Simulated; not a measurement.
# Does disorder add resistance in series? Al(111) layers with 50 % Mo

Two lengths of the disordered region are known. What area resistance does the third give?

Set-up. Plane waves with PAW datasets at their recommended cutoffs (420 eV for most), Fermi-Dirac smearing; ballistic transmission by layer matching. The area resistance is RA = A (h/2e²)(1/T − 1/N), with T the zone-mean transmission per spin and N the lead's channels, both averaged over a few energies near the Fermi level; for magnets each spin is taken apart, with h/e², and the two conduct in parallel. Lateral cell 2x2, PBE, a fresh random draw for each length.

The runs, with one result withheld:

| length (Å) | channels N | RA (fΩ m²) |
| --- | --- | --- |
| 9.35 | 5.490 | 1.46 |
| 18.7 | 5.530 | 2.86 |
| 28.0 | 5.490 | ? |

**Estimate by hand.**

Ohm's law makes RA linear in the length: the slope is (2.86 − 1.46)/(18.7 − 9.35) = 0.150 fΩ m² per Å, or 150 µΩ cm. Then 2.86 + 0.150 × 9.35. Predicted: 4.26 fΩ m².

**The withheld run.**

3.77 fΩ m², so the prediction is 13 % too high. The three lengths together give 124 µΩ cm. The two increments are 1.4 and 0.91 fΩ m²; with one draw for each length, their difference can't be told from scatter.

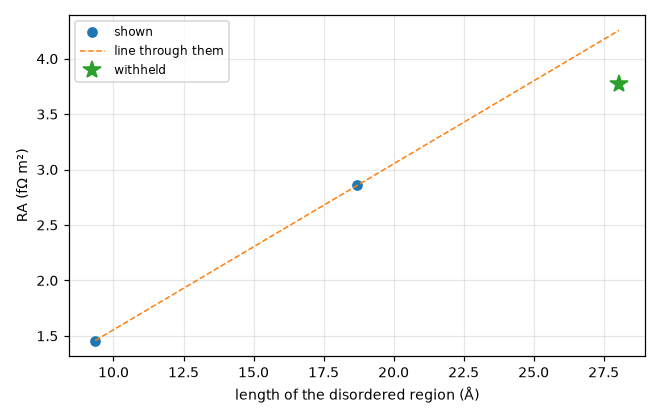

Area resistance against length.

Caveats: The scatterers repeat sideways with the small cell. The slope is a raw one; a model of isotropic scattering puts it 1.00 times the bulk value over these lengths. Atoms sit unrelaxed on the host's lattice, and the pair may not mix at random in practice.

Wall times in the study that this comes from, which may hold more runs than are used here (SCF and transmission, PBE, k-mesh 5×5×1, cutoff 420 eV), all on 4 threads of Arm Neoverse V1, shared host:

| formula | atoms | wall time |
| --- | --- | --- |
| Al4Mo | 40 | 6.2 min |
| Al5Mo2 | 56 | 10 min |
| Al2Mo | 72 | 15 min |
